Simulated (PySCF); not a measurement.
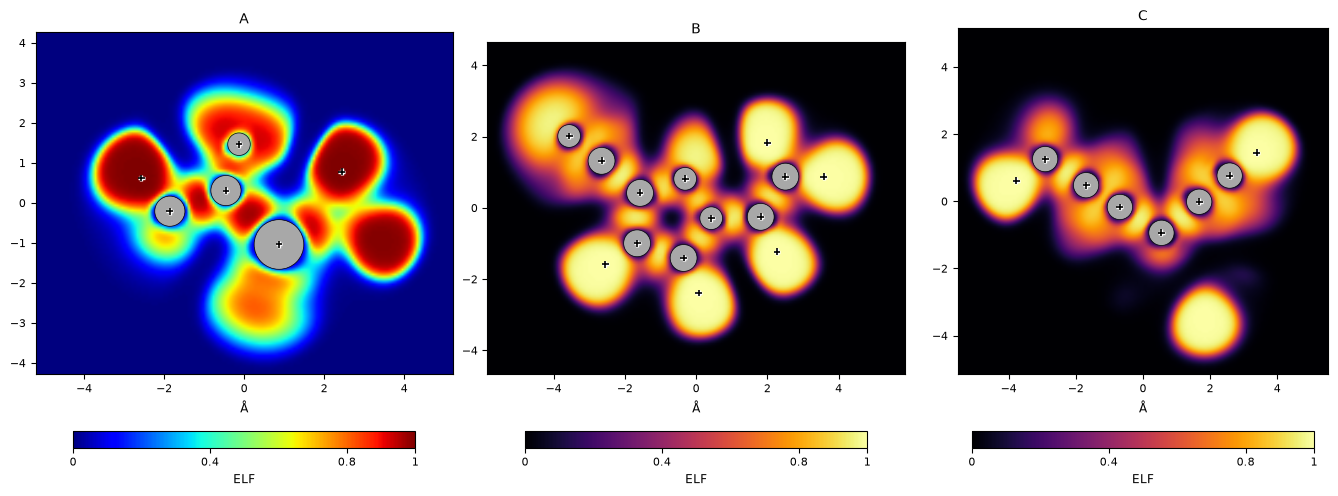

The ELF of 3 systems, each on a plane through atoms (crosses mark nuclei in the plane; grey discs cover the cores).

Level of theory: PBE0/pcSseg-1, SCF density, gas phase, non-relativistic (PySCF).

System 1: C5H7O2P, the plane of atoms P3, C6 and O8. Geometry: PBE0-D3(BJ)/def2-SVP.

```xyz
15

C    -0.1229    2.8915    0.9039
C    -0.2304    1.8111    0.3595
P    -0.2921    0.2420   -0.4729
C    -1.9677   -0.3536   -0.1763
O     0.2078    0.2539   -1.8807
C     0.7700   -0.8150    0.6789
C     2.2056   -0.9125    0.2749
O     0.2632   -1.3628    1.6231
H    -0.0334    3.8505    1.3839
H    -2.0694   -1.3320   -0.6678
H    -2.6882    0.3505   -0.6142
H    -2.1339   -0.4602    0.9043
H     2.7450   -1.6035    0.9355
H     2.2631   -1.2316   -0.7772
H     2.6633    0.0897    0.3142
```

System 2: C6H5N3, the molecular plane. Geometry: GFN2-xTB.

```xyz
14

C    -2.2860    1.0913   -0.7908
C    -1.8211    0.0152   -0.1764
N    -0.4679   -0.1982    0.0611
C     0.0796   -1.2746    0.6844
C     1.4348   -1.0836    0.7071
C     1.6205    0.1631    0.0596
C     2.8474    0.8090   -0.1729
N     3.8694    1.3000   -0.3417
N     0.4556    0.6723   -0.3183
H    -1.6147    1.8568   -1.1369
H    -3.3379    1.2256   -0.9588
H    -2.4532   -0.7813    0.1895
H    -0.5219   -2.0787    1.0579
H     2.1947   -1.7173    1.1142
```

System 3: C8H10, the plane of atoms C2, C3 and C4. Geometry: GFN2-xTB.

```xyz
18

C    -1.3238    2.3291   -0.9421
C    -0.9573    1.3837   -0.3075
C    -0.4824    0.2277    0.4389
C     0.9755    0.2389    0.4370
C     2.1727    0.2421    0.3905
C     3.6192    0.2493    0.3543
C    -1.0085   -1.0823   -0.1777
C    -2.5270   -1.1712   -0.1037
H    -1.6526    3.1617   -1.4887
H    -0.8388    0.3080    1.4757
H     3.9922    1.2416    0.6073
H     4.0174   -0.4712    1.0687
H     3.9673   -0.0146   -0.6443
H    -0.5580   -1.9224    0.3572
H    -0.6847   -1.1337   -1.2199
H    -2.8651   -1.1448    0.9308
H    -2.8741   -2.0987   -0.5536
H    -2.9808   -0.3368   -0.6346
```

Match each panel to its system.

Panel A is system 1, C5H7O2P: the plane holds P, C, O and H. C–O (1.20 Å): the ELF peaks at about 0.85 between the atoms; a short, multiple covalent bond. Panel B is system 2, C6H5N3: the plane holds C, N and H. C–N (1.15 Å): the ELF peaks at about 0.85 between the atoms: a multiple bond. Panel C is system 3, C8H10: the plane holds C and H. C–C (1.20 Å): the ELF peaks at about 0.80 between the atoms (a multiple bond).

Cost: 3 timed runs behind this (PBE0/pcSseg-1 NMR shielding; inputs of 14 to 18 atoms) needed 29 to 38 s of wall time each, on one thread of Arm Neoverse V1 or Arm Neoverse V2. The hosts were shared, so the times are rough.
